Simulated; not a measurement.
## AgSb7: density-of-states calculation (part 1 of 2)

System: AgSb7 (16 atoms in the cell).
Method: DFT PBE, scalar-relativistic, plane waves, PAW, no spin polarisation.

The structure was built on a prototype by a generator; it need not be a known phase. It belongs to a series of runs on one base structure; here: elements placed on the bcc lattice with unlike neighbours, relaxed. Figures and captions count atoms from 1; the log counts them from 0 in places.

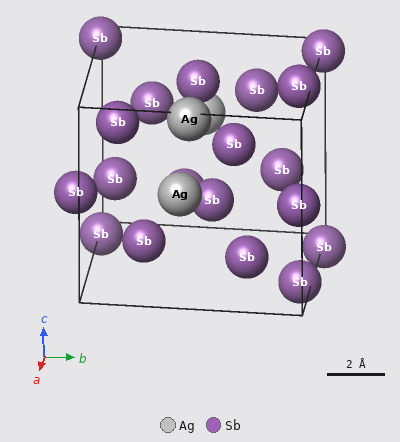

The structure (spheres-only view of the cell of the calculation, seen at an oblique angle). An atom can appear more than once, as a periodic image.

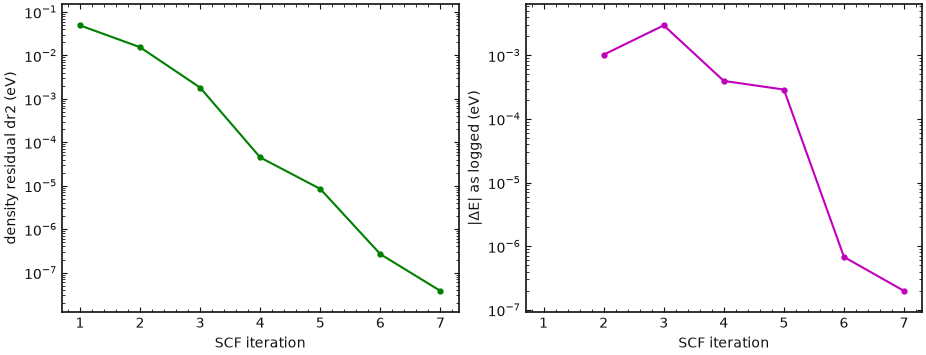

Convergence of the self-consistent field: density residual dr2 and size of the energy change against the SCF iteration. The residual falls at every step.

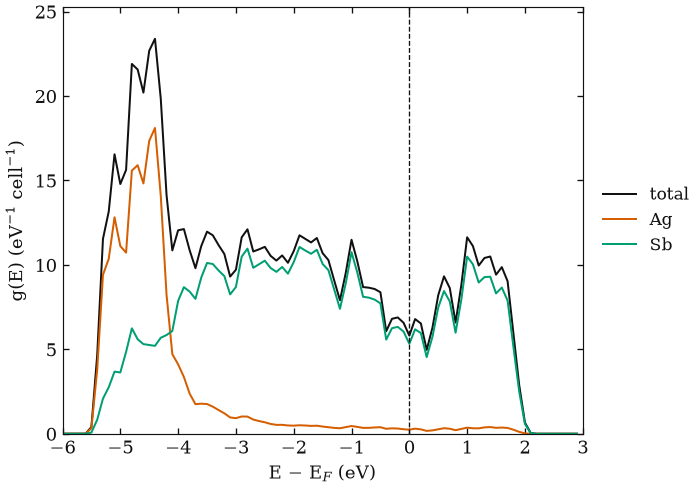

Density of states (projected on Löwdin-orthogonalised atomic shells), with energies from the Fermi level. There are states at the Fermi level: a metal at this level of theory.

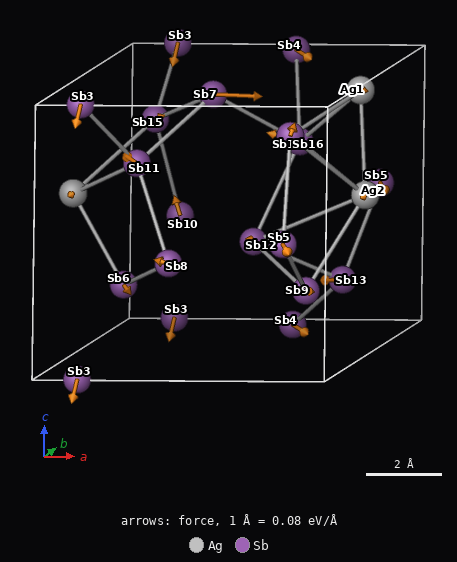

Forces on the atoms as orange arrows (ball-and-stick view of the cell of the calculation, seen slightly off an axis; atoms are numbered from 1 in the order of the input). The largest act on Sb7 (0.11 eV/Å); Sb13 (0.09 eV/Å); Sb4, Sb16 (0.08 eV/Å); Sb5, Sb11 (0.07 eV/Å), among others. The geometry is not a stationary point of this energy.

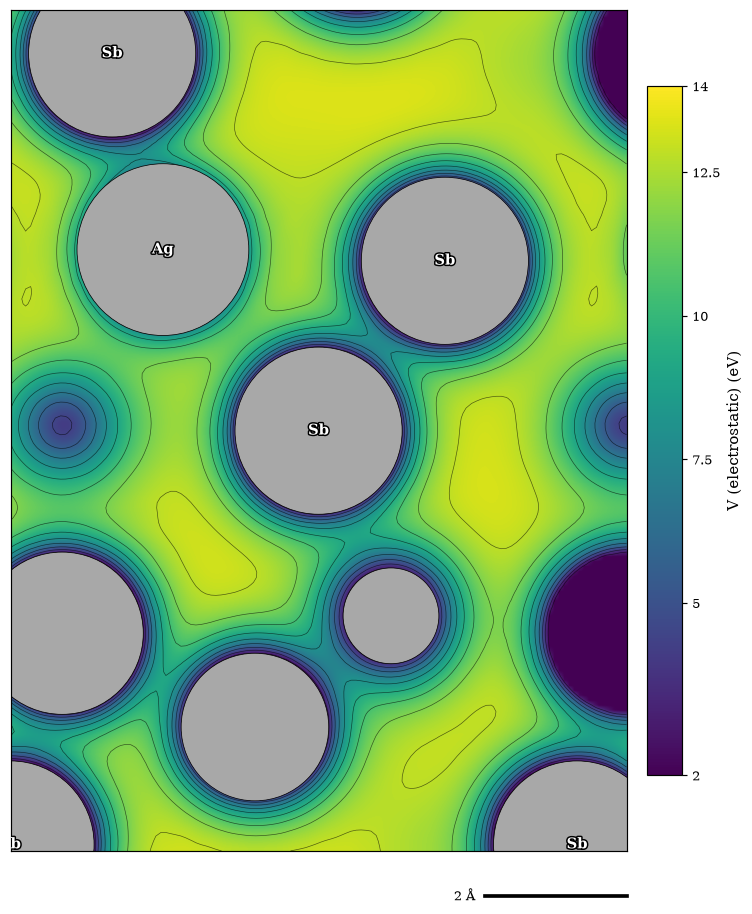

Electrostatic potential energy of an electron on the (101̄) plane of the conventional cell. Grey discs, where drawn, cover atomic cores. Atoms in the plane: Ag and Sb. Outside the cores the potential energy rises away from the atoms and is highest about 2.5 Å from the nearest atoms; outside the discs it spans about 10 eV, and its zero is arbitrary. In a PAW calculation such maps are meaningful between the atoms, not at the nuclei.

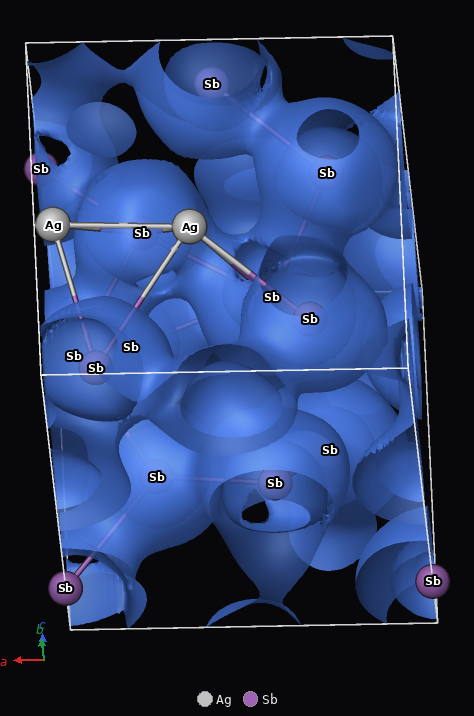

Isosurface of the electron localisation function at 0.4 (blue), seen at an oblique angle. Core shells and regions of very low density are left out. Sticks mark near contacts. The outline is the cell set on symmetry axes. The ELF exceeds this value in one network that runs through the whole crystal, counted in one cell of 16 atoms.  Values along the shortest contacts: Ag–Ag (2.84 Å): the ELF is about 0.15 at the midpoint; no shared electron pair.

The input that produced these results follows, with the program's output.

**Input**
```yaml
crystal:
  lattice:
    - [8.00941, 0.572736, 0.154838]
    - [0.553831, 8.111135, 0.146482]
    - [0.151698, 0.148728, 7.541352]
  atoms:
    - { symbol: Ag, position: [0.9499239378, 0.4907860392, 0.950563989] }
    - { symbol: Ag, position: [0.9836210969, 0.4508773054, 0.577793709] }
    - { symbol: Sb, position: [0.1517234741, 0.0089379174, 0.0008853244] }
    - { symbol: Sb, position: [0.5777600032, 0.944716881, 0.9934527829] }
    - { symbol: Sb, position: [0.8624838406, 0.9710020437, 0.5053351346] }
    - { symbol: Sb, position: [0.1820945051, 0.385178946, 0.2615107113] }
    - { symbol: Sb, position: [0.44994834, 0.4783061442, 0.93454617] }
    - { symbol: Sb, position: [0.428321568, 0.1015452833, 0.4040095294] }
    - { symbol: Sb, position: [0.8429668311, 0.2738213012, 0.2687089197] }
    - { symbol: Sb, position: [0.2263200051, 0.8288565855, 0.4134790537] }
    - { symbol: Sb, position: [0.2667565325, 0.2515483543, 0.7334525151] }
    - { symbol: Sb, position: [0.5691067804, 0.5521523406, 0.3830851894] }
    - { symbol: Sb, position: [0.816460504, 0.73269074, 0.2056226698] }
    - { symbol: Sb, position: [0.8220309088, 0.1559042301, 0.8585598261] }
    - { symbol: Sb, position: [0.1757020291, 0.711448778, 0.790812879] }
    - { symbol: Sb, position: [0.6873446866, 0.6628897006, 0.7228811204] }
basis:
  ecutwfc: 420
kpoints:
  mp_grid: { grid: [4, 4, 4] }
hamiltonian:
  xc: pbe
scf:
  occupations: { method: gaussian, width: 0.1 }
  n_extra_bands: 8
output:
  forces: true
  stress: true
  eigenvalues: true
  populations: true
  dos:
    method: { smearing: { sigma: 0.1, scheme: gaussian } }
    projected: true
    de: 0.02
  write_density: true
  write_potential: true
  elf: true
  volumetric_format: npy
```

Launch command:
```bash
dft run input.yaml --threads 4 --pin off --max-ram 9216MiB --backend cpu --events-out ev --progress --plain --runs-dir out
```

**Output**
```
scf.n_extra_bands = 8 over 124 filled bands (N_el = 248.0): the run solves 132 bands
Engine: dft, aarch64-unknown-linux-gnu
Pseudopotentials: kind: paw
Pseudopotential: Ag, paw, valence charge 19, recommended cutoff 420 eV (normal), Ag.paw
Pseudopotential: Sb, paw, valence charge 15, recommended cutoff 420 eV (normal), Sb.paw
Functional definition: PBE
  parameter kappa = 0.804
  parameter beta = 0.06672455060314922
  exchange = pbe_x(kappa = kappa, mu = beta*pi^2/3)
  correlation = pbe_c(beta = beta)
Crystal: 16 atoms, lattice volume = 487.195 Å³
Basis set: ecut = 420 eV, 9559 PW (Γ), exchange–correlation on 108×120×108 points (8 copies of the dense FFT grid, shifted against one another)
Bands: 132, of which v1, the nominal top of the filled ones, is band 124 counted from 1 (123 counted from 0)
Symmetry: 1 space group operations
Space group: P1 (ITA 1), of the structure as read, at distance tolerance 7.9e-5 Å
k-points: 36 of 64 (time reversal used)
Non-local potential: Ag, projectors of the file, l = 0: 3, l = 1: 2, l = 2: 2, l = 3: 1
Non-local potential: Sb, projectors of the file, l = 0: 2, l = 1: 2, l = 2: 2, l = 3: 2
PAW form: soft (Blöchl's): semilocal exchange-correlation on the pseudo side does not see the compensation charge
PAW one-centre angular grid: Ag, 590 points (default); XC on 64 Gauss nodes
PAW one-centre angular grid: Sb, 590 points (default); XC on 64 Gauss nodes
Initial density: superposition of atomic densities (neutral atoms: chi_scale 0, normalization atom), corrected by the library's trained network
Initial wavefunctions: pseudopotential atomic-orbital guess
Functional: x = pbe(κ = 0.804, μ = 0.2195149727645171), c = pbe(β = 0.06672455060314922)
SCF iter   1: F=—  HF=-105961.613016 eV  |F-HF|=—  |Δ(HF+E_count)|=         —  Δρ=1.98e-3  dr2=4.90e-2  ethr=1.77e-3  ⟨swp⟩=6.0  Hψ=18551  notcnv=0
preconditioner: auto → LDOS  [metal: Δε(μ)=0.015 eV  Ē_g=5.980 eV  σ=0.100 eV  W_gap=0.09  n_scr=112 (ndim 8)  ℏωp=16.1 eV  f_vac=0.010  D(μ)=5.50/eV (n_scr^D=22)  β→1.0]
SCF iter   2: F=—  HF=-105961.614034 eV  |F-HF|=—  |Δ(HF+E_count)|=   1.02e-3  Δρ=1.08e-3  dr2=1.54e-2  ethr=1.97e-5  ⟨swp⟩=2.0  Hψ=10092  notcnv=0
SCF iter   3: F=—  HF=-105961.611084 eV  |F-HF|=—  |Δ(HF+E_count)|=   2.95e-3  Δρ=4.62e-4  dr2=1.81e-3  ethr=6.20e-6  ⟨swp⟩=2.0  Hψ=8893  notcnv=0
SCF iter   4: F=—  HF=-105961.610689 eV  |F-HF|=—  |Δ(HF+E_count)|=   3.95e-4  Δρ=8.40e-5  dr2=4.47e-5  ethr=7.28e-7  ⟨swp⟩=2.0  Hψ=8985  notcnv=0
SCF iter   5: F=—  HF=-105961.610978 eV  |F-HF|=—  |Δ(HF+E_count)|=   2.89e-4  Δρ=4.31e-5  dr2=8.42e-6  ethr=1.80e-8  ⟨swp⟩=2.0  Hψ=9147  notcnv=0
SCF iter   6: F=—  HF=-105961.610977 eV  |F-HF|=—  |Δ(HF+E_count)|=   6.77e-7  Δρ=8.36e-6  dr2=2.65e-7  ethr=3.39e-9  ⟨swp⟩=2.0  Hψ=9126  notcnv=0
SCF iter   7: F=-105961.610977 eV  HF=-105961.610977 eV  |F-HF|=3.68e-9  |Δ(HF+E_count)|=   1.98e-7  Δρ=2.90e-6  dr2=3.78e-8  ethr=4.03e-11  ⟨swp⟩=14.0  Hψ=36766  notcnv=0
SCF 1 converged in 7 iterations: F = -105961.610977 eV  dr2 = 3.78e-8
  greatest PAW one-centre occupation: 1.000 electrons in one spin orbital (limit 2), on the Ag atom at site 0 (counted from 0), in its partial waves of l = 0
SCF converged after 7 iterations
Free energy (F): -105961.610977 eV
Harris-Foulkes:  -105961.610977 eV  (|F-HF|=3.68e-9)
Internal energy: -105961.582455 eV  (E = F + TS)
E sigma→0 (E₀):  -105961.596716 eV
Entropy (-TS):   -0.028522 eV (-1.783 meV/atom)
Fermi energy:    9.527934 eV
--- Per-component energies (eV) ---
  E_band       = -3203.892721
  E_kinetic    = 3942.223582
  E_local      = -30331.094139  (includes V_loc(G=0)·N_el)
  E_nonlocal   = 5227.040227
  E_hartree    = 13752.618365
  E_xc         = -2302.703321
  E_vxc        = -1809.841313  (∫ρ·V_xc dr)
  E_paw        = -71854.599320  (= ΣΔE_a)
  E_vpaw       = -7737.463301  (= ΣTr[D̂ρ^β])
  E_aug_tail   = 0.000601  (compensation charges beyond the density's cutoff)
  E_ewald      = -24395.068452
  E_smearing   = -0.028522  (= −TS)
  E_closure    = -0.000000  (closes the sum)
  Σ components = -105961.610977   (vs F -105961.610977, Δ=0.00e0)
--- Forces (eV/Å), atoms counted from 1 ---
  atom   1  Ag     0.01671301     0.00747235    -0.00313993
  atom   2  Ag    -0.00791647    -0.01656071    -0.00503986
  atom   3  Sb    -0.00192961    -0.04373874    -0.04643269
  atom   4  Sb     0.05038376    -0.05559906    -0.01000683
  atom   5  Sb     0.02922994    -0.05930500    -0.01056105
  atom   6  Sb     0.01589268     0.00614634    -0.02423881
  atom   7  Sb     0.09828826     0.05036052    -0.01084035
  atom   8  Sb    -0.03586952     0.00501206     0.00679687
  atom   9  Sb     0.01624758     0.01678708    -0.00548210
  atom  10  Sb    -0.01740327     0.01388889     0.04285664
  atom  11  Sb    -0.04497539     0.04969465     0.00951071
  atom  12  Sb    -0.01197184    -0.02316942     0.01084647
  atom  13  Sb    -0.06605497     0.05404999    -0.01442411
  atom  14  Sb     0.00603066     0.01997516     0.02728706
  atom  15  Sb     0.02238874     0.00126564     0.00975273
  atom  16  Sb    -0.06902204    -0.02627833     0.02313042
  max |Σ_I F_I| component: 3.15e-5 eV/Å
--- Stress (GPa, compression-positive) ---
        0.061242       0.213232      -0.017706
        0.213232       0.024621      -0.043242
       -0.017707      -0.043243       0.010503
  P = ⅓ Tr σ = 0.0321 GPa (0.321 kbar)
--- Band table (eV; the first three rows and the last of 36) ---
```

The PBE single point behind this (16 atoms in its input) took 2.2 min of wall time on 4 threads of Arm Neoverse V1, with a peak memory of 2.6 GiB. The host was shared with other jobs. The program was a development build.
